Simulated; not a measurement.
Molecular dynamics, with input and output: Si2H6O4 (part 1 of 3)

System: Si2H6O4.
Method: RKS PBE/6-31G.

It belongs to a series of runs on one base structure; here: dynamics from the start. Figures and captions count atoms from 1; the log counts them from 0 in places.

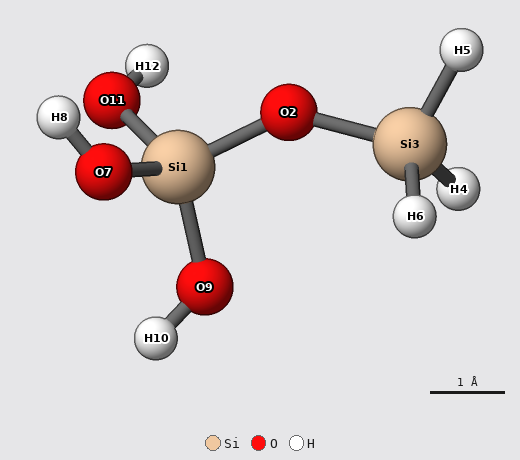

Figure 1. The structure as given in the input (ball-and-stick view, seen at a tilt; atoms are numbered from 1 in the order of the input).

**The input**
```yaml
crystal:
  periodic: [false, false, false]
  atoms:
    - { symbol: Si, position_ang: [-0.256105, -0.360993, -0.064334] }
    - { symbol: O, position_ang: [-0.610454, -0.884246, 1.502981] }
    - { symbol: Si, position_ang: [-1.379671, -0.287314, 2.944827] }
    - { symbol: H, position_ang: [-2.884977, -0.361341, 2.798141] }
    - { symbol: H, position_ang: [-0.92823, -1.189605, 4.069529] }
    - { symbol: H, position_ang: [-0.967423, 1.142006, 3.232468] }
    - { symbol: O, position_ang: [1.272533, 0.36843, -0.334599] }
    - { symbol: H, position_ang: [2.03696, -0.19873, -0.5736] }
    - { symbol: O, position_ang: [-1.418399, 0.859575, -0.381551] }
    - { symbol: H, position_ang: [-1.245997, 1.528877, -1.077627] }
    - { symbol: O, position_ang: [-0.264637, -1.744941, -1.085068] }
    - { symbol: H, position_ang: [-0.849402, -2.500919, -0.861366] }
basis:
  gaussian: { orbitals: "6-31G" }
hamiltonian:
  xc: pbe
md:
  timestep: 0.5
  n_steps: 150
  ensemble: nve
  temperature: 1000.0
  initial_velocities: maxwell_boltzmann
  seed: 176224
  masses: [{ species: H, mass: 3.016 }]
```

Command:
```bash
dft run input.yaml --threads 1 --pin off --max-ram 2048MiB --backend cpu --events-out ev --progress --plain --runs-dir out
```

**Output**
```
Engine: dft, aarch64-unknown-linux-gnu
Functional definition: PBE
  parameter kappa = 0.804
  parameter beta = 0.06672455060314922
  exchange = pbe_x(kappa = kappa, mu = beta*pi^2/3)
  correlation = pbe_c(beta = beta)
1042 factors; their error is unknown
mean field evaluation 1: about -24005.0997 eV, gradient 1.0e2 eV
mean field evaluation 2: about -23944.5416 eV, gradient 2.0e2 eV
mean field evaluation 4: about -24022.4848 eV, gradient 2.2e1 eV
mean field evaluation 8: about -24023.3263 eV, gradient 1.8e-1 eV
mean field evaluation 16: about -24023.2282 eV, gradient 1.9e-4 eV
mean field -24023.22815470 eV, -882.8373511563 hartree, gradient 1.5e-5 eV, S^2 0.000000; 0 other end points of the search recorded, 0 dependent functions left out
the calculation of the forces begins
reference -24023.22819842 eV, -882.8373527630 hartree; 33, 33 occupied and 41, 41 virtual orbitals, 1042 factors
md step     0: t =     0.00 fs  T =  1000.0 K  F+E_penalty+E_count = -24023.22815470 eV  E_kin = 1.292600 eV  conserved = -24021.93555471 eV  (27 SCF iters)
these checks for a lower state are left out or cut short: starts, cluster_reference, orbital_swaps, neighbouring_geometries, increment
1042 factors; their error is unknown
mean field -24023.21743450 eV, -882.8369571964 hartree, gradient 8.2e-5 eV, S^2 0.000000; 0 other end points of the search recorded, 0 dependent functions left out
the calculation of the forces begins
reference -24023.21747813 eV, -882.8369587998 hartree; 33, 33 occupied and 41, 41 virtual orbitals, 1042 factors
md step     1: t =     0.50 fs  T =   991.8 K  F+E_penalty+E_count = -24023.21743450 eV  E_kin = 1.281981 eV  conserved = -24021.93545313 eV  (26 SCF iters)
[... from here on the SCF iterations and repeated set-up lines of each step are left out, up to the last step ...]
md step     2: t =     1.00 fs  T =   968.4 K  F+E_penalty+E_count = -24023.18699946 eV  E_kin = 1.251804 eV  conserved = -24021.93519532 eV  (26 SCF iters)
md step     3: t =     1.50 fs  T =   933.0 K  F+E_penalty+E_count = -24023.14079478 eV  E_kin = 1.205982 eV  conserved = -24021.93481263 eV  (26 SCF iters)
md step     4: t =     2.00 fs  T =   889.9 K  F+E_penalty+E_count = -24023.08466919 eV  E_kin = 1.150292 eV  conserved = -24021.93437707 eV  (26 SCF iters)
md step     5: t =     2.50 fs  T =   844.3 K  F+E_penalty+E_count = -24023.02527991 eV  E_kin = 1.091296 eV  conserved = -24021.93398386 eV  (27 SCF iters)
md step     6: t =     3.00 fs  T =   800.7 K  F+E_penalty+E_count = -24022.96865226 eV  E_kin = 1.034928 eV  conserved = -24021.93372384 eV  (26 SCF iters)
md step     7: t =     3.50 fs  T =   762.2 K  F+E_penalty+E_count = -24022.91881951 eV  E_kin = 0.985172 eV  conserved = -24021.93364757 eV  (27 SCF iters)
md step     8: t =     4.00 fs  T =   729.8 K  F+E_penalty+E_count = -24022.87704252 eV  E_kin = 0.943293 eV  conserved = -24021.93374978 eV  (26 SCF iters)
md step     9: t =     4.50 fs  T =   702.4 K  F+E_penalty+E_count = -24022.84188926 eV  E_kin = 0.907918 eV  conserved = -24021.93397079 eV  (26 SCF iters)
md step    10: t =     5.00 fs  T =   677.6 K  F+E_penalty+E_count = -24022.81012189 eV  E_kin = 0.875900 eV  conserved = -24021.93422179 eV  (26 SCF iters)
md step    11: t =     5.50 fs  T =   652.6 K  F+E_penalty+E_count = -24022.77801506 eV  E_kin = 0.843595 eV  conserved = -24021.93442008 eV  (26 SCF iters)
md step    12: t =     6.00 fs  T =   625.2 K  F+E_penalty+E_count = -24022.74261416 eV  E_kin = 0.808103 eV  conserved = -24021.93451150 eV  (26 SCF iters)
md step    13: t =     6.50 fs  T =   594.2 K  F+E_penalty+E_count = -24022.70257349 eV  E_kin = 0.768094 eV  conserved = -24021.93447937 eV  (26 SCF iters)
md step    14: t =     7.00 fs  T =   560.2 K  F+E_penalty+E_count = -24022.65843534 eV  E_kin = 0.724096 eV  conserved = -24021.93433900 eV  (26 SCF iters)
md step    15: t =     7.50 fs  T =   524.8 K  F+E_penalty+E_count = -24022.61242083 eV  E_kin = 0.678296 eV  conserved = -24021.93412533 eV  (26 SCF iters)
md step    16: t =     8.00 fs  T =   490.5 K  F+E_penalty+E_count = -24022.56790989 eV  E_kin = 0.634030 eV  conserved = -24021.93388006 eV  (26 SCF iters)
md step    17: t =     8.50 fs  T =   460.4 K  F+E_penalty+E_count = -24022.52879965 eV  E_kin = 0.595157 eV  conserved = -24021.93364247 eV  (26 SCF iters)
md step    18: t =     9.00 fs  T =   437.4 K  F+E_penalty+E_count = -24022.49888513 eV  E_kin = 0.565440 eV  conserved = -24021.93344474 eV  (26 SCF iters)
md step    19: t =     9.50 fs  T =   424.0 K  F+E_penalty+E_count = -24022.48134501 eV  E_kin = 0.548035 eV  conserved = -24021.93330983 eV  (26 SCF iters)
md step    20: t =    10.00 fs  T =   421.7 K  F+E_penalty+E_count = -24022.47836605 eV  E_kin = 0.545114 eV  conserved = -24021.93325181 eV  (28 SCF iters)
md step    21: t =    10.50 fs  T =   431.4 K  F+E_penalty+E_count = -24022.49090603 eV  E_kin = 0.557629 eV  conserved = -24021.93327718 eV  (25 SCF iters)
md step    22: t =    11.00 fs  T =   452.7 K  F+E_penalty+E_count = -24022.51857984 eV  E_kin = 0.585194 eV  conserved = -24021.93338625 eV  (27 SCF iters)
md step    23: t =    11.50 fs  T =   484.4 K  F+E_penalty+E_count = -24022.55965185 eV  E_kin = 0.626078 eV  conserved = -24021.93357395 eV  (26 SCF iters)
md step    24: t =    12.00 fs  T =   524.0 K  F+E_penalty+E_count = -24022.61112218 eV  E_kin = 0.677293 eV  conserved = -24021.93382930 eV  (26 SCF iters)
md step    25: t =    12.50 fs  T =   568.4 K  F+E_penalty+E_count = -24022.66890616 eV  E_kin = 0.734770 eV  conserved = -24021.93413605 eV  (26 SCF iters)
md step    26: t =    13.00 fs  T =   614.0 K  F+E_penalty+E_count = -24022.72810822 eV  E_kin = 0.793637 eV  conserved = -24021.93447096 eV  (27 SCF iters)
md step    27: t =    13.50 fs  T =   656.5 K  F+E_penalty+E_count = -24022.78340392 eV  E_kin = 0.848600 eV  conserved = -24021.93480412 eV  (27 SCF iters)
md step    28: t =    14.00 fs  T =   692.0 K  F+E_penalty+E_count = -24022.82953114 eV  E_kin = 0.894432 eV  conserved = -24021.93509879 eV  (26 SCF iters)
md step    29: t =    14.50 fs  T =   716.8 K  F+E_penalty+E_count = -24022.86188080 eV  E_kin = 0.926567 eV  conserved = -24021.93531348 eV  (27 SCF iters)
md step    30: t =    15.00 fs  T =   728.6 K  F+E_penalty+E_count = -24022.87714394 eV  E_kin = 0.941735 eV  conserved = -24021.93540865 eV  (27 SCF iters)
md step    31: t =    15.50 fs  T =   726.1 K  F+E_penalty+E_count = -24022.87391902 eV  E_kin = 0.938564 eV  conserved = -24021.93535551 eV  (27 SCF iters)
md step    32: t =    16.00 fs  T =   710.2 K  F+E_penalty+E_count = -24022.85313801 eV  E_kin = 0.917991 eV  conserved = -24021.93514735 eV  (27 SCF iters)
md step    33: t =    16.50 fs  T =   683.4 K  F+E_penalty+E_count = -24022.81813961 eV  E_kin = 0.883330 eV  conserved = -24021.93480928 eV  (27 SCF iters)
md step    34: t =    17.00 fs  T =   649.7 K  F+E_penalty+E_count = -24022.77424712 eV  E_kin = 0.839845 eV  conserved = -24021.93440197 eV  (29 SCF iters)
md step    35: t =    17.50 fs  T =   614.1 K  F+E_penalty+E_count = -24022.72782028 eV  E_kin = 0.793810 eV  conserved = -24021.93401074 eV  (29 SCF iters)
md step    36: t =    18.00 fs  T =   581.2 K  F+E_penalty+E_count = -24022.68494599 eV  E_kin = 0.751225 eV  conserved = -24021.93372085 eV  (30 SCF iters)
md step    37: t =    18.50 fs  T =   554.3 K  F+E_penalty+E_count = -24022.65013013 eV  E_kin = 0.716539 eV  conserved = -24021.93359133 eV  (28 SCF iters)
md step    38: t =    19.00 fs  T =   535.2 K  F+E_penalty+E_count = -24022.62541499 eV  E_kin = 0.691783 eV  conserved = -24021.93363163 eV  (29 SCF iters)
md step    39: t =    19.50 fs  T =   523.3 K  F+E_penalty+E_count = -24022.61023762 eV  E_kin = 0.676438 eV  conserved = -24021.93379998 eV  (30 SCF iters)
md step    40: t =    20.00 fs  T =   516.8 K  F+E_penalty+E_count = -24022.60204450 eV  E_kin = 0.668020 eV  conserved = -24021.93402442 eV  (30 SCF iters)
md step    41: t =    20.50 fs  T =   513.0 K  F+E_penalty+E_count = -24022.59737369 eV  E_kin = 0.663141 eV  conserved = -24021.93423263 eV  (27 SCF iters)
md step    42: t =    21.00 fs  T =   509.5 K  F+E_penalty+E_count = -24022.59297178 eV  E_kin = 0.658601 eV  conserved = -24021.93437104 eV  (29 SCF iters)
md step    43: t =    21.50 fs  T =   504.6 K  F+E_penalty+E_count = -24022.58660739 eV  E_kin = 0.652187 eV  conserved = -24021.93442056 eV  (29 SCF iters)
md step    44: t =    22.00 fs  T =   497.5 K  F+E_penalty+E_count = -24022.57740748 eV  E_kin = 0.643019 eV  conserved = -24021.93438798 eV  (29 SCF iters)
md step    45: t =    22.50 fs  T =   488.5 K  F+E_penalty+E_count = -24022.56578092 eV  E_kin = 0.631484 eV  conserved = -24021.93429725 eV  (29 SCF iters)
md step    46: t =    23.00 fs  T =   478.8 K  F+E_penalty+E_count = -24022.55307443 eV  E_kin = 0.618898 eV  conserved = -24021.93417621 eV  (30 SCF iters)
md step    47: t =    23.50 fs  T =   469.7 K  F+E_penalty+E_count = -24022.54113807 eV  E_kin = 0.607087 eV  conserved = -24021.93405123 eV  (30 SCF iters)
md step    48: t =    24.00 fs  T =   462.6 K  F+E_penalty+E_count = -24022.53191324 eV  E_kin = 0.597971 eV  conserved = -24021.93394208 eV  (30 SCF iters)
md step    49: t =    24.50 fs  T =   459.0 K  F+E_penalty+E_count = -24022.52710941 eV  E_kin = 0.593248 eV  conserved = -24021.93386162 eV  (30 SCF iters)
md step    50: t =    25.00 fs  T =   459.7 K  F+E_penalty+E_count = -24022.52798143 eV  E_kin = 0.594164 eV  conserved = -24021.93381781 eV  (30 SCF iters)
md step    51: t =    25.50 fs  T =   465.2 K  F+E_penalty+E_count = -24022.53519145 eV  E_kin = 0.601377 eV  conserved = -24021.93381469 eV  (30 SCF iters)
md step    52: t =    26.00 fs  T =   475.7 K  F+E_penalty+E_count = -24022.54873555 eV  E_kin = 0.614882 eV  conserved = -24021.93385363 eV  (30 SCF iters)
md step    53: t =    26.50 fs  T =   490.5 K  F+E_penalty+E_count = -24022.56791631 eV  E_kin = 0.633982 eV  conserved = -24021.93393419 eV  (30 SCF iters)
md step    54: t =    27.00 fs  T =   508.5 K  F+E_penalty+E_count = -24022.59135203 eV  E_kin = 0.657298 eV  conserved = -24021.93405383 eV  (29 SCF iters)
md step    55: t =    27.50 fs  T =   528.3 K  F+E_penalty+E_count = -24022.61702632 eV  E_kin = 0.682819 eV  conserved = -24021.93420710 eV  (30 SCF iters)
md step    56: t =    28.00 fs  T =   547.7 K  F+E_penalty+E_count = -24022.64239055 eV  E_kin = 0.708006 eV  conserved = -24021.93438415 eV  (29 SCF iters)
md step    57: t =    28.50 fs  T =   564.7 K  F+E_penalty+E_count = -24022.66453833 eV  E_kin = 0.729969 eV  conserved = -24021.93456910 eV  (30 SCF iters)
md step    58: t =    29.00 fs  T =   576.9 K  F+E_penalty+E_count = -24022.68047212 eV  E_kin = 0.745732 eV  conserved = -24021.93473983 eV  (30 SCF iters)
md step    59: t =    29.50 fs  T =   582.2 K  F+E_penalty+E_count = -24022.68746926 eV  E_kin = 0.752601 eV  conserved = -24021.93486837 eV  (30 SCF iters)
md step    60: t =    30.00 fs  T =   579.2 K  F+E_penalty+E_count = -24022.68353414 eV  E_kin = 0.748611 eV  conserved = -24021.93492275 eV  (28 SCF iters)
md step    61: t =    30.50 fs  T =   567.1 K  F+E_penalty+E_count = -24022.66788867 eV  E_kin = 0.733015 eV  conserved = -24021.93487393 eV  (30 SCF iters)
md step    62: t =    31.00 fs  T =   546.7 K  F+E_penalty+E_count = -24022.64140268 eV  E_kin = 0.706696 eV  conserved = -24021.93470682 eV  (30 SCF iters)
md step    63: t =    31.50 fs  T =   520.2 K  F+E_penalty+E_count = -24022.60681602 eV  E_kin = 0.672390 eV  conserved = -24021.93442576 eV  (29 SCF iters)
md step    64: t =    32.00 fs  T =   490.9 K  F+E_penalty+E_count = -24022.56861406 eV  E_kin = 0.634546 eV  conserved = -24021.93406849 eV  (29 SCF iters)
md step    65: t =    32.50 fs  T =   463.2 K  F+E_penalty+E_count = -24022.53242654 eV  E_kin = 0.598725 eV  conserved = -24021.93370141 eV  (30 SCF iters)
md step    66: t =    33.00 fs  T =   441.4 K  F+E_penalty+E_count = -24022.50398571 eV  E_kin = 0.570579 eV  conserved = -24021.93340709 eV  (27 SCF iters)
md step    67: t =    33.50 fs  T =   429.0 K  F+E_penalty+E_count = -24022.48784873 eV  E_kin = 0.554588 eV  conserved = -24021.93326055 eV  (27 SCF iters)
md step    68: t =    34.00 fs  T =   427.8 K  F+E_penalty+E_count = -24022.48626085 eV  E_kin = 0.552960 eV  conserved = -24021.93330103 eV  (27 SCF iters)
md step    69: t =    34.50 fs  T =   437.1 K  F+E_penalty+E_count = -24022.49857188 eV  E_kin = 0.565058 eV  conserved = -24021.93351412 eV  (27 SCF iters)
md step    70: t =    35.00 fs  T =   454.6 K  F+E_penalty+E_count = -24022.52145183 eV  E_kin = 0.587614 eV  conserved = -24021.93383737 eV  (27 SCF iters)
md step    71: t =    35.50 fs  T =   476.3 K  F+E_penalty+E_count = -24022.54983479 eV  E_kin = 0.615651 eV  conserved = -24021.93418416 eV  (27 SCF iters)
md step    72: t =    36.00 fs  T =   498.0 K  F+E_penalty+E_count = -24022.57823963 eV  E_kin = 0.643766 eV  conserved = -24021.93447359 eV  (27 SCF iters)
md step    73: t =    36.50 fs  T =   516.3 K  F+E_penalty+E_count = -24022.60201676 eV  E_kin = 0.667363 eV  conserved = -24021.93465402 eV  (26 SCF iters)
md step    74: t =    37.00 fs  T =   528.8 K  F+E_penalty+E_count = -24022.61817308 eV  E_kin = 0.683464 eV  conserved = -24021.93470950 eV  (28 SCF iters)
md step    75: t =    37.50 fs  T =   534.6 K  F+E_penalty+E_count = -24022.62565424 eV  E_kin = 0.691000 eV  conserved = -24021.93465438 eV  (27 SCF iters)
md step    76: t =    38.00 fs  T =   534.3 K  F+E_penalty+E_count = -24022.62515695 eV  E_kin = 0.690636 eV  conserved = -24021.93452082 eV  (27 SCF iters)
md step    77: t =    38.50 fs  T =   529.4 K  F+E_penalty+E_count = -24022.61865089 eV  E_kin = 0.684303 eV  conserved = -24021.93434743 eV  (27 SCF iters)
md step    78: t =    39.00 fs  T =   521.9 K  F+E_penalty+E_count = -24022.60879179 eV  E_kin = 0.674622 eV  conserved = -24021.93416944 eV  (27 SCF iters)
md step    79: t =    39.50 fs  T =   514.0 K  F+E_penalty+E_count = -24022.59836542 eV  E_kin = 0.664350 eV  conserved = -24021.93401534 eV  (27 SCF iters)
md step    80: t =    40.00 fs  T =   507.4 K  F+E_penalty+E_count = -24022.58983204 eV  E_kin = 0.655928 eV  conserved = -24021.93390388 eV  (27 SCF iters)
md step    81: t =    40.50 fs  T =   503.8 K  F+E_penalty+E_count = -24022.58500477 eV  E_kin = 0.651157 eV  conserved = -24021.93384749 eV  (28 SCF iters)
md step    82: t =    41.00 fs  T =   503.6 K  F+E_penalty+E_count = -24022.58484748 eV  E_kin = 0.650997 eV  conserved = -24021.93385010 eV  (27 SCF iters)
md step    83: t =    41.50 fs  T =   507.1 K  F+E_penalty+E_count = -24022.58939036 eV  E_kin = 0.655479 eV  conserved = -24021.93391148 eV  (27 SCF iters)
md step    84: t =    42.00 fs  T =   513.5 K  F+E_penalty+E_count = -24022.59773522 eV  E_kin = 0.663710 eV  conserved = -24021.93402513 eV  (27 SCF iters)
md step    85: t =    42.50 fs  T =   521.4 K  F+E_penalty+E_count = -24022.60815213 eV  E_kin = 0.673971 eV  conserved = -24021.93418125 eV  (27 SCF iters)
md step    86: t =    43.00 fs  T =   529.1 K  F+E_penalty+E_count = -24022.61825275 eV  E_kin = 0.683890 eV  conserved = -24021.93436303 eV  (27 SCF iters)
md step    87: t =    43.50 fs  T =   534.4 K  F+E_penalty+E_count = -24022.62525459 eV  E_kin = 0.690705 eV  conserved = -24021.93454997 eV  (27 SCF iters)
md step    88: t =    44.00 fs  T =   535.1 K  F+E_penalty+E_count = -24022.62632343 eV  E_kin = 0.691607 eV  conserved = -24021.93471611 eV  (27 SCF iters)
md step    89: t =    44.50 fs  T =   529.3 K  F+E_penalty+E_count = -24022.61899166 eV  E_kin = 0.684159 eV  conserved = -24021.93483227 eV  (30 SCF iters)
```

Cost: the PBE/6-31G dynamics run behind this (12 atoms in its input) took 7.2 min of wall time on one thread of Arm Neoverse V2, with a peak memory of 0.12 GiB. The host was shared, so the time is rough. The program was a development build.
